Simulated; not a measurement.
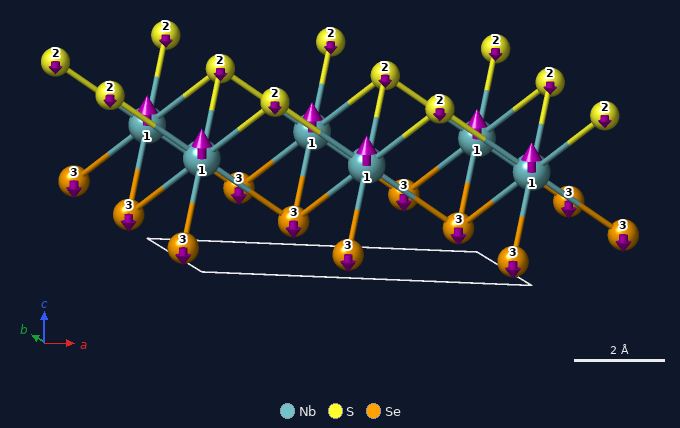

This is a relaxation of a slab of composition NbSeS (coarse preliminary run). The starting structure is drawn; purple arrows show the displacements (the part carried along by the change of the cell is left out), 10 times their true length.

The picture is a ball-and-stick view of the 2 × 1 repeat of the cell, outlined in the plane, without the vacuum, seen slightly off an axis.

Method: DFT PBE+D3(BJ), scalar-relativistic, plane waves, PAW. Settings: plane-wave cutoff 420 eV; k-point mesh 6 × 6 × 1; occupations gaussian; smearing width 0.1 eV; no spin polarisation; cell and atoms relaxed; force threshold 0.05 eV/Å; at most 80 steps.

Q: Which element moves most?

A: Niobium: up to 0.068 Å, against 0.039 Å for selenium.

Q: Describe the change and its energy.

A: Nb1 moves most relative to the cell and the layer's centre: 0.068 Å along the normal (+c). By element the largest moves are Nb 0.068 Å, Se 0.039 Å, S 0.029 Å. In the plane the drawn cell goes a 7.491 → 6.836 Å (−8.7 %), b 3.746 → 3.418 Å (−8.7 %). Near-neighbour distances that change, for instance: Nb1–S2 2.683 → 2.474 Å, Nb1–Se3 2.683 → 2.602 Å. Among the angles between lasting bonds that change: Nb1–Se3–Nb1 88.5° → 82.1°, Se3–Nb1–Se3 88.5° → 82.1°, S2–Nb1–Se3 91.5° → 95.2°. The energy falls by 0.780 eV per cell of the calculation in 5 accepted moves (6 points after the start). The largest force component goes from 2 to 0.0013 eV/Å. At 1 point the geometry stayed and the basis and grid were re-selected for the new cell (energy shift of 0.9 meV per cell of the calculation at most each time). The run took roughly 26 core-seconds on a shared host.

Limits of the set-up: the cell has an odd number of electrons but was run without spin polarisation.
